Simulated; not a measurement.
## Geometry relaxation, with input and output: MgO (part 1 of 3)

The run: geometry relaxation of MgO (slab, 4 atoms in the cell). Method and program: DFT PBE+D3(BJ), scalar-relativistic, plane waves, PAW, no spin polarisation.

The input holds or restrains some coordinates. Forces given for the steps count only the free coordinates. Figures and captions count atoms from 1; the log counts them from 0 in places.

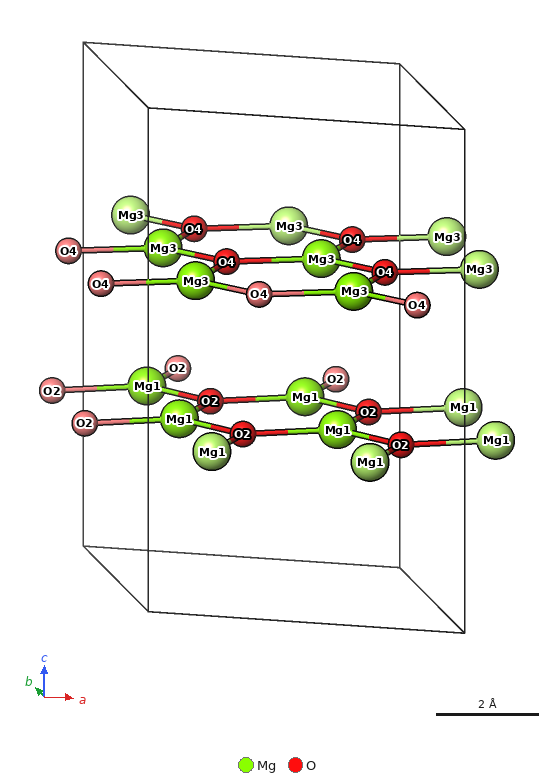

The structure as given in the input (ball-and-stick view of the 2 × 2 repeat of the cell, with the vacuum cut short, seen slightly off an axis; neighbours outside the cell are drawn fainter; atoms are numbered from 1 in the order of the input). An atom can appear more than once, as a periodic image. Near neighbours in the periodic cell (some may lie outside the picture): Mg has 3 O at 1.90 Å; O has 3 Mg at 1.90 Å.

The input:
```yaml
crystal:
  lattice:
    - [3.2942178107, 0.0, 0.0]
    - [-1.6471089054, 2.8528763097, 0.0]
    - [0.0, 0.0, 17.5]
  atoms:
    - { symbol: Mg, position: [0.3333333333, 0.6666666667, 0.2571428571] }
    - { symbol: O, position: [0.6666666667, 0.3333333333, 0.2562606403] }
    - { symbol: Mg, position: [0.3333333333, 1.1666666667, 0.434899627] }
    - { symbol: O, position: [0.6666666667, 0.8333333333, 0.4357704207] }
basis:
  ecutwfc: 420
kpoints:
  mp_grid: { grid: [9, 9, 1] }
hamiltonian:
  xc: pbe
  dispersion: d3bj
scf:
  occupations: { method: gaussian, width: 0.05 }
output:
  forces: true
  eigenvalues: true
  write_density: true
  write_potential: true
  elf: true
  volumetric_format: npy
relax:
  adjacent_minimum: "off"
  f_tol: 0.003
  max_steps: 20
  constraints: [{ site: 0 }, { sites: [1, 2, 3], fix: xy }]
efield:
  axis: 3
  dipole_correction: true
  ramp_width: 0.04
```

Run on 1 thread of Intel Xeon @ 2.90GHz (Ice Lake), 32 GiB of memory available, shared host.

Launch command:
```bash
dft run input.yaml --threads 1 --pin off --max-ram 3072MiB --backend cpu --events-out ev --progress --plain --runs-dir out
```

The program's output:
```
Engine: dft, x86_64-unknown-linux-gnu
Pseudopotentials: kind: paw
Pseudopotential: Mg, paw, valence charge 10, recommended cutoff 420 eV (normal), Mg.paw
Pseudopotential: O, paw, valence charge 6, recommended cutoff 420 eV (normal), O.paw
Functional definition: PBE
  parameter kappa = 0.804
  parameter beta = 0.06672455060314922
  exchange = pbe_x(kappa = kappa, mu = beta*pi^2/3)
  correlation = pbe_c(beta = beta)
Crystal: 4 atoms, lattice volume = 164.465 Å³
Basis set: ecut = 420 eV, 3287 PW (Γ), exchange–correlation on 48×48×240 points (8 copies of the dense FFT grid, shifted against one another)
Bands: 20, of which v1, the nominal top of the filled ones, is band 16 counted from 1 (15 counted from 0)
Symmetry: 2 space group operations
Space group: Cm (ITA 8), of the structure as read, at distance tolerance 5.5e-5 Å
k-points: 25 of 81 (time reversal used)
Non-local potential: Mg, projectors of the file, l = 0: 3, l = 1: 2, l = 2: 1
Non-local potential: O, projectors of the file, l = 0: 2, l = 1: 2, l = 2: 1
PAW form: soft (Blöchl's): semilocal exchange-correlation on the pseudo side does not see the compensation charge
PAW one-centre angular grid: Mg, 110 points (default); XC on 64 Gauss nodes
PAW one-centre angular grid: O, 110 points (default); XC on 64 Gauss nodes
Initial density: superposition of atomic densities (neutral atoms: chi_scale 0, normalization atom), corrected by the library's trained network
Initial wavefunctions: pseudopotential atomic-orbital guess
Functional: x = pbe(κ = 0.804, μ = 0.2195149727645171), c = pbe(β = 0.06672455060314922)
SCF iter   1: F=—  HF=-4987.052579 eV  |F-HF|=—  |Δ(HF+E_count)|=         —  Δρ=1.26e-3  dr2=6.06e-3  ethr=1.77e-3  p=0.000 e·Å  D=9.10e-5 V/Å  ΔV_dip=-0.00 eV  dr2_dipole=9.29e-11  V_vac-E_F(+/−)=3.54/3.54 eV  ⟨swp⟩=6.3  Hψ=2660  notcnv=0
efield: sawtooth ramp at fractional position 0.8260 (placed from the atoms, in the widest stretch of the axis that holds none; the zero of the levels goes with the place), width 0.0400; the density the first Hamiltonian is built on has a dipole p = 0.000 e·Å; the dipole correction subtracts the counter field D = 9.10e-5 V/Å, which shifts the + side's vacuum level by -0.00 eV against the − side's; the planar-averaged density in the ramp window peaks in size at 3.1e-5 e/Å³
preconditioner: auto → none  [insulator: Δε(μ)=2.910 eV  Ē_g=11.269 eV  σ=0.050 eV  W_gap=1.00  n_scr=10 (ndim 8)  ℏωp=11.6 eV  f_vac=0.628  D(μ)=0.00/eV (n_scr^D=0)  ε∞_Penn≈2.1]
SCF iter   2: F=—  HF=-4987.051570 eV  |F-HF|=—  |Δ(HF+E_count)|=   1.01e-3  Δρ=9.45e-4  dr2=1.35e-3  ethr=1.89e-5  p=0.000 e·Å  D=9.82e-5 V/Å  ΔV_dip=-0.00 eV  dr2_dipole=2.82e-10  V_vac-E_F(+/−)=3.82/3.82 eV  ⟨swp⟩=2.4  Hψ=1022  notcnv=0
SCF iter   3: F=—  HF=-4987.051618 eV  |F-HF|=—  |Δ(HF+E_count)|=   4.80e-5  Δρ=4.35e-4  dr2=3.79e-4  ethr=4.21e-6  p=0.000 e·Å  D=1.10e-4 V/Å  ΔV_dip=-0.00 eV  dr2_dipole=1.11e-11  V_vac-E_F(+/−)=3.85/3.86 eV  ⟨swp⟩=2.0  Hψ=783  notcnv=0
SCF iter   4: F=—  HF=-4987.051864 eV  |F-HF|=—  |Δ(HF+E_count)|=   2.45e-4  Δρ=1.79e-4  dr2=4.95e-5  ethr=1.19e-6  p=0.000 e·Å  D=1.09e-4 V/Å  ΔV_dip=-0.00 eV  dr2_dipole=3.01e-13  V_vac-E_F(+/−)=3.93/3.93 eV  ⟨swp⟩=2.0  Hψ=784  notcnv=0
SCF iter   5: F=—  HF=-4987.052015 eV  |F-HF|=—  |Δ(HF+E_count)|=   1.51e-4  Δρ=3.18e-5  dr2=1.61e-6  ethr=1.55e-7  p=0.000 e·Å  D=1.09e-4 V/Å  ΔV_dip=-0.00 eV  dr2_dipole=5.28e-13  V_vac-E_F(+/−)=3.95/3.95 eV  ⟨swp⟩=2.0  Hψ=765  notcnv=0
iter 6 did not close the SCF: its close was put off until two iterations running show no level that it waits for move by more than its bar (scf_convergence_deferred on its scf_iter line)
SCF iter   6: F=-4987.052024 eV  HF=-4987.052024 eV  |F-HF|=5.34e-9  |Δ(HF+E_count)|=   9.44e-6  Δρ=6.55e-6  dr2=4.25e-8  ethr=7.03e-10  p=0.000 e·Å  D=1.11e-4 V/Å  ΔV_dip=-0.00 eV  dr2_dipole=7.33e-12  V_vac-E_F(+/−)=3.95/3.95 eV  ⟨swp⟩=14.6  Hψ=4220  notcnv=0
iter 7 did not close the SCF: its close was put off until two iterations running show no level that it waits for move by more than its bar (scf_convergence_deferred on its scf_iter line)
SCF iter   7: F=-4987.052024 eV  HF=-4987.052024 eV  |F-HF|=4.28e-9  |Δ(HF+E_count)|=   3.12e-9  Δρ=2.30e-6  dr2=5.19e-9  ethr=1.33e-10  p=0.000 e·Å  D=1.09e-4 V/Å  ΔV_dip=-0.00 eV  dr2_dipole=3.98e-12  V_vac-E_F(+/−)=3.95/3.95 eV  ⟨swp⟩=6.9  Hψ=3136  notcnv=0
SCF iter   8: F=-4987.052024 eV  HF=-4987.052024 eV  |F-HF|=5.06e-10  |Δ(HF+E_count)|=   5.94e-9  Δρ=5.55e-7  dr2=5.78e-10  ethr=1.62e-11  p=0.000 e·Å  D=1.13e-4 V/Å  ΔV_dip=-0.00 eV  dr2_dipole=5.52e-11  V_vac-E_F(+/−)=3.95/3.95 eV  ⟨swp⟩=6.4  Hψ=3088  notcnv=0
SCF 1 converged in 8 iterations: F = -4987.052024 eV  dr2 = 5.78e-10
  greatest PAW one-centre occupation: 1.000 electrons in one spin orbital (limit 2), on the Mg atom at site 2 (counted from 0), in its partial waves of l = 1
relax step   1: F+E_penalty+E_count = -4987.05202418 eV  Δ(F+E_penalty+E_count) = +0.000e0 eV  max|allowed force component| = 1.298e-1 eV/Å  Δτ_max = 0.0000 Å  (8 SCF iters, dr2 threshold 2.25e-7 eV, accepted)
Initial density: handed on by an earlier stage of this run
Initial wavefunctions: those handed on with the density
iter 1 solved again at ethr=8.36e-4 eV; its pass at ethr=3.10e-3 eV (dr2=2.68e-1 eV) is discarded
SCF iter   1: F=—  HF=-4987.149142 eV  |F-HF|=—  |Δ(HF+E_count)|=         —  Δρ=9.44e-3  dr2=2.68e-1  ethr=8.36e-4  p=0.000 e·Å  D=1.22e-4 V/Å  ΔV_dip=-0.00 eV  dr2_dipole=1.83e-3  V_vac-E_F(+/−)=3.93/3.93 eV  ⟨swp⟩=1.0  Hψ=2551  notcnv=0
efield: sawtooth ramp at fractional position 0.8260 (handed on by an earlier solve), width 0.0400; the density the first Hamiltonian is built on has a dipole p = 0.000 e·Å; the dipole correction subtracts the counter field D = 1.22e-4 V/Å, which shifts the + side's vacuum level by -0.00 eV against the − side's; the planar-averaged density in the ramp window peaks in size at 4.2e-6 e/Å³
preconditioner: auto → none  [insulator: Δε(μ)=2.966 eV  Ē_g=11.572 eV  σ=0.050 eV  W_gap=1.00  n_scr=10 (ndim 8)  ℏωp=11.6 eV  f_vac=0.647  D(μ)=0.00/eV (n_scr^D=0)  ε∞_Penn≈2.0]
SCF iter   2: F=—  HF=-4987.083891 eV  |F-HF|=—  |Δ(HF+E_count)|=   6.53e-2  Δρ=3.81e-3  dr2=3.23e-2  ethr=8.36e-4  p=0.029 e·Å  D=3.19e-2 V/Å  ΔV_dip=-0.56 eV  dr2_dipole=2.52e-3  V_vac-E_F(+/−)=3.25/3.81 eV  ⟨swp⟩=3.2  Hψ=898  notcnv=0
SCF iter   3: F=—  HF=-4987.082061 eV  |F-HF|=—  |Δ(HF+E_count)|=   1.83e-3  Δρ=2.07e-3  dr2=6.01e-3  ethr=1.01e-4  p=-0.000 e·Å  D=-4.53e-5 V/Å  ΔV_dip=0.00 eV  dr2_dipole=5.51e-5  V_vac-E_F(+/−)=3.80/3.80 eV  ⟨swp⟩=3.2  Hψ=813  notcnv=0
SCF iter   4: F=—  HF=-4987.083297 eV  |F-HF|=—  |Δ(HF+E_count)|=   1.24e-3  Δρ=1.52e-3  dr2=3.60e-3  ethr=1.88e-5  p=-0.009 e·Å  D=-9.57e-3 V/Å  ΔV_dip=0.17 eV  dr2_dipole=2.92e-5  V_vac-E_F(+/−)=3.95/3.78 eV  ⟨swp⟩=2.0  Hψ=927  notcnv=0
SCF iter   5: F=—  HF=-4987.082840 eV  |F-HF|=—  |Δ(HF+E_count)|=   4.56e-4  Δρ=3.25e-4  dr2=1.04e-4  ethr=1.13e-5  p=-0.008 e·Å  D=-8.85e-3 V/Å  ΔV_dip=0.15 eV  dr2_dipole=1.41e-5  V_vac-E_F(+/−)=3.97/3.81 eV  ⟨swp⟩=2.0  Hψ=679  notcnv=0
SCF iter   6: F=—  HF=-4987.082957 eV  |F-HF|=—  |Δ(HF+E_count)|=   1.16e-4  Δρ=1.21e-4  dr2=2.43e-5  ethr=3.25e-7  p=-0.011 e·Å  D=-1.20e-2 V/Å  ΔV_dip=0.21 eV  dr2_dipole=2.57e-6  V_vac-E_F(+/−)=4.00/3.79 eV  ⟨swp⟩=2.0  Hψ=715  notcnv=0
SCF iter   7: F=—  HF=-4987.082964 eV  |F-HF|=—  |Δ(HF+E_count)|=   7.14e-6  Δρ=3.15e-5  dr2=1.16e-6  ethr=7.59e-8  p=-0.011 e·Å  D=-1.16e-2 V/Å  ΔV_dip=0.20 eV  dr2_dipole=8.88e-9  V_vac-E_F(+/−)=4.00/3.80 eV  ⟨swp⟩=2.0  Hψ=649  notcnv=0
SCF iter   8: F=-4987.082965 eV  HF=-4987.082965 eV  |F-HF|=9.16e-8  |Δ(HF+E_count)|=   9.95e-7  Δρ=1.54e-5  dr2=2.88e-7  ethr=3.29e-9  p=-0.010 e·Å  D=-1.15e-2 V/Å  ΔV_dip=0.20 eV  dr2_dipole=5.52e-9  V_vac-E_F(+/−)=4.00/3.80 eV  ⟨swp⟩=12.8  Hψ=4010  notcnv=0
SCF 2 converged in 8 iterations: F = -4987.082965 eV  dr2 = 2.88e-7
  Residual-converged pass: ⟨swp⟩=1.0  Hψ=600  notcnv=0  max |occ|·‖R‖ = 7.1e-9 eV (tolerance 1.0e-8 eV)  dr2=2.88e-7  dr2_onsite=1.09e-8  max |Δocc| = 0.0e0
  greatest PAW one-centre occupation: 1.000 electrons in one spin orbital (limit 2), on the Mg atom at site 0 (counted from 0), in its partial waves of l = 1
relax step   2: F+E_penalty+E_count = -4987.08296478 eV  Δ(F+E_penalty+E_count) = -3.094e-2 eV  max|allowed force component| = 7.362e-2 eV/Å  Δτ_max = 0.1938 Å  (8 SCF iters, dr2 threshold 1.05e-6 eV, accepted)
iter 1 solved again at ethr=8.85e-4 eV; its pass at ethr=3.10e-3 eV (dr2=2.83e-1 eV) is discarded
SCF iter   1: F=—  HF=-4987.178852 eV  |F-HF|=—  |Δ(HF+E_count)|=         —  Δρ=9.92e-3  dr2=2.87e-1  ethr=8.85e-4  p=-0.010 e·Å  D=-1.15e-2 V/Å  ΔV_dip=0.20 eV  dr2_dipole=6.55e-3  V_vac-E_F(+/−)=3.98/3.77 eV  ⟨swp⟩=1.0  Hψ=2520  notcnv=0
efield: sawtooth ramp at fractional position 0.8260 (handed on by an earlier solve), width 0.0400; the density the first Hamiltonian is built on has a dipole p = -0.010 e·Å; the dipole correction subtracts the counter field D = -1.15e-2 V/Å, which shifts the + side's vacuum level by +0.20 eV against the − side's; the planar-averaged density in the ramp window peaks in size at 4.8e-6 e/Å³
preconditioner: auto → none  [insulator: Δε(μ)=2.984 eV  Ē_g=11.663 eV  σ=0.050 eV  W_gap=1.00  n_scr=10 (ndim 8)  ℏωp=11.6 eV  f_vac=0.657  D(μ)=0.00/eV (n_scr^D=0)  ε∞_Penn≈2.0]
SCF iter   2: F=—  HF=-4987.106620 eV  |F-HF|=—  |Δ(HF+E_count)|=   7.22e-2  Δρ=3.73e-3  dr2=3.26e-2  ethr=8.85e-4  p=0.044 e·Å  D=4.85e-2 V/Å  ΔV_dip=-0.85 eV  dr2_dipole=5.42e-3  V_vac-E_F(+/−)=3.09/3.94 eV  ⟨swp⟩=3.2  Hψ=1296  notcnv=0
SCF iter   3: F=—  HF=-4987.103668 eV  |F-HF|=—  |Δ(HF+E_count)|=   2.95e-3  Δρ=2.07e-3  dr2=6.05e-3  ethr=1.02e-4  p=0.002 e·Å  D=1.86e-3 V/Å  ΔV_dip=-0.03 eV  dr2_dipole=1.73e-6  V_vac-E_F(+/−)=3.74/3.78 eV  ⟨swp⟩=3.0  Hψ=900  notcnv=0
SCF iter   4: F=—  HF=-4987.104535 eV  |F-HF|=—  |Δ(HF+E_count)|=   8.67e-4  Δρ=1.14e-3  dr2=1.90e-3  ethr=1.89e-5  p=-0.001 e·Å  D=-6.37e-4 V/Å  ΔV_dip=0.01 eV  dr2_dipole=8.58e-6  V_vac-E_F(+/−)=3.84/3.83 eV  ⟨swp⟩=2.0  Hψ=830  notcnv=0
SCF iter   5: F=—  HF=-4987.104450 eV  |F-HF|=—  |Δ(HF+E_count)|=   8.49e-5  Δρ=3.21e-4  dr2=1.36e-4  ethr=5.93e-6  p=-0.003 e·Å  D=-3.37e-3 V/Å  ΔV_dip=0.06 eV  dr2_dipole=1.70e-5  V_vac-E_F(+/−)=3.89/3.83 eV  ⟨swp⟩=2.0  Hψ=710  notcnv=0
SCF iter   6: F=—  HF=-4987.104557 eV  |F-HF|=—  |Δ(HF+E_count)|=   1.08e-4  Δρ=1.24e-4  dr2=3.11e-5  ethr=4.25e-7  p=-0.006 e·Å  D=-6.65e-3 V/Å  ΔV_dip=0.12 eV  dr2_dipole=3.85e-6  V_vac-E_F(+/−)=3.92/3.80 eV  ⟨swp⟩=2.0  Hψ=706  notcnv=0
SCF iter   7: F=—  HF=-4987.104561 eV  |F-HF|=—  |Δ(HF+E_count)|=   3.40e-6  Δρ=3.63e-5  dr2=1.64e-6  ethr=9.72e-8  p=-0.006 e·Å  D=-6.13e-3 V/Å  ΔV_dip=0.11 eV  dr2_dipole=3.84e-8  V_vac-E_F(+/−)=3.91/3.81 eV  ⟨swp⟩=2.0  Hψ=650  notcnv=0
SCF iter   8: F=-4987.104562 eV  HF=-4987.104562 eV  |F-HF|=2.74e-7  |Δ(HF+E_count)|=   1.12e-6  Δρ=1.64e-5  dr2=2.76e-7  ethr=1.06e-9  p=-0.006 e·Å  D=-6.06e-3 V/Å  ΔV_dip=0.11 eV  dr2_dipole=3.20e-10  V_vac-E_F(+/−)=3.92/3.81 eV  ⟨swp⟩=13.0  Hψ=4071  notcnv=0
SCF 3 converged in 8 iterations: F = -4987.104562 eV  dr2 = 2.76e-7
relax step   3: F+E_penalty+E_count = -4987.10456206 eV  Δ(F+E_penalty+E_count) = -2.160e-2 eV  max|allowed force component| = 3.263e-2 eV/Å  Δτ_max = 0.1953 Å  (8 SCF iters, dr2 threshold 3.39e-7 eV, accepted)
iter 1 solved again at ethr=3.33e-4 eV; its pass at ethr=3.10e-3 eV (dr2=1.06e-1 eV) is discarded
SCF iter   1: F=—  HF=-4987.138456 eV  |F-HF|=—  |Δ(HF+E_count)|=         —  Δρ=6.19e-3  dr2=1.10e-1  ethr=3.33e-4  p=-0.006 e·Å  D=-6.06e-3 V/Å  ΔV_dip=0.11 eV  dr2_dipole=3.26e-3  V_vac-E_F(+/−)=3.89/3.78 eV  ⟨swp⟩=1.1  Hψ=2365  notcnv=0
efield: sawtooth ramp at fractional position 0.8260 (handed on by an earlier solve), width 0.0400; the density the first Hamiltonian is built on has a dipole p = -0.006 e·Å; the dipole correction subtracts the counter field D = -6.06e-3 V/Å, which shifts the + side's vacuum level by +0.11 eV against the − side's; the planar-averaged density in the ramp window peaks in size at 4.4e-6 e/Å³
preconditioner: auto → none  [insulator: Δε(μ)=2.997 eV  Ē_g=11.652 eV  σ=0.050 eV  W_gap=1.00  n_scr=10 (ndim 8)  ℏωp=11.6 eV  f_vac=0.662  D(μ)=0.00/eV (n_scr^D=0)  ε∞_Penn≈2.0]
SCF iter   2: F=—  HF=-4987.109831 eV  |F-HF|=—  |Δ(HF+E_count)|=   2.86e-2  Δρ=1.97e-3  dr2=1.17e-2  ethr=3.33e-4  p=0.033 e·Å  D=3.63e-2 V/Å  ΔV_dip=-0.63 eV  dr2_dipole=2.80e-3  V_vac-E_F(+/−)=3.33/3.97 eV  ⟨swp⟩=3.1  Hψ=1009  notcnv=0
SCF iter   3: F=—  HF=-4987.107242 eV  |F-HF|=—  |Δ(HF+E_count)|=   2.59e-3  Δρ=1.31e-3  dr2=2.44e-3  ethr=3.66e-5  p=0.002 e·Å  D=2.33e-3 V/Å  ΔV_dip=-0.04 eV  dr2_dipole=5.27e-5  V_vac-E_F(+/−)=3.77/3.81 eV  ⟨swp⟩=3.1  Hψ=901  notcnv=0  defer=1
SCF iter   4: F=—  HF=-4987.107508 eV  |F-HF|=—  |Δ(HF+E_count)|=   2.66e-4  Δρ=6.06e-4  dr2=6.39e-4  ethr=7.64e-6  p=0.006 e·Å  D=6.06e-3 V/Å  ΔV_dip=-0.11 eV  dr2_dipole=5.48e-5  V_vac-E_F(+/−)=3.77/3.88 eV  ⟨swp⟩=2.2  Hψ=816  notcnv=0
SCF iter   5: F=—  HF=-4987.107481 eV  |F-HF|=—  |Δ(HF+E_count)|=   2.74e-5  Δρ=2.31e-4  dr2=6.66e-5  ethr=2.00e-6  p=0.001 e·Å  D=1.39e-3 V/Å  ΔV_dip=-0.02 eV  dr2_dipole=1.73e-9  V_vac-E_F(+/−)=3.83/3.85 eV  ⟨swp⟩=2.0  Hψ=674  notcnv=0
SCF iter   6: F=—  HF=-4987.107574 eV  |F-HF|=—  |Δ(HF+E_count)|=   9.32e-5  Δρ=1.01e-4  dr2=1.25e-5  ethr=2.08e-7  p=0.001 e·Å  D=7.87e-4 V/Å  ΔV_dip=-0.01 eV  dr2_dipole=1.02e-7  V_vac-E_F(+/−)=3.83/3.85 eV  ⟨swp⟩=2.0  Hψ=700  notcnv=0
SCF iter   7: F=—  HF=-4987.107575 eV  |F-HF|=—  |Δ(HF+E_count)|=   1.49e-6  Δρ=2.35e-5  dr2=6.20e-7  ethr=3.90e-8  p=0.001 e·Å  D=5.56e-4 V/Å  ΔV_dip=-0.01 eV  dr2_dipole=4.55e-9  V_vac-E_F(+/−)=3.84/3.85 eV  ⟨swp⟩=2.0  Hψ=653  notcnv=0
SCF iter   8: F=-4987.107576 eV  HF=-4987.107576 eV  |F-HF|=9.18e-8  |Δ(HF+E_count)|=   4.82e-7  Δρ=1.03e-5  dr2=1.10e-7  ethr=6.54e-10  p=0.001 e·Å  D=5.91e-4 V/Å  ΔV_dip=-0.01 eV  dr2_dipole=2.66e-9  V_vac-E_F(+/−)=3.84/3.85 eV  ⟨swp⟩=12.5  Hψ=3724  notcnv=0
SCF 4 converged in 8 iterations: F = -4987.107576 eV  dr2 = 1.10e-7
relax step   4: F+E_penalty+E_count = -4987.10757585 eV  Δ(F+E_penalty+E_count) = -3.014e-3 eV  max|allowed force component| = 1.267e-2 eV/Å  Δτ_max = 0.1206 Å  (8 SCF iters, dr2 threshold 2.09e-7 eV, accepted)
```

The PBE+D3(BJ) relaxation behind this (4 atoms in its input) needed 53 s of wall time on one thread of Intel Xeon Platinum 8375C (Ice Lake). The machine was shared, and the program was a development build.
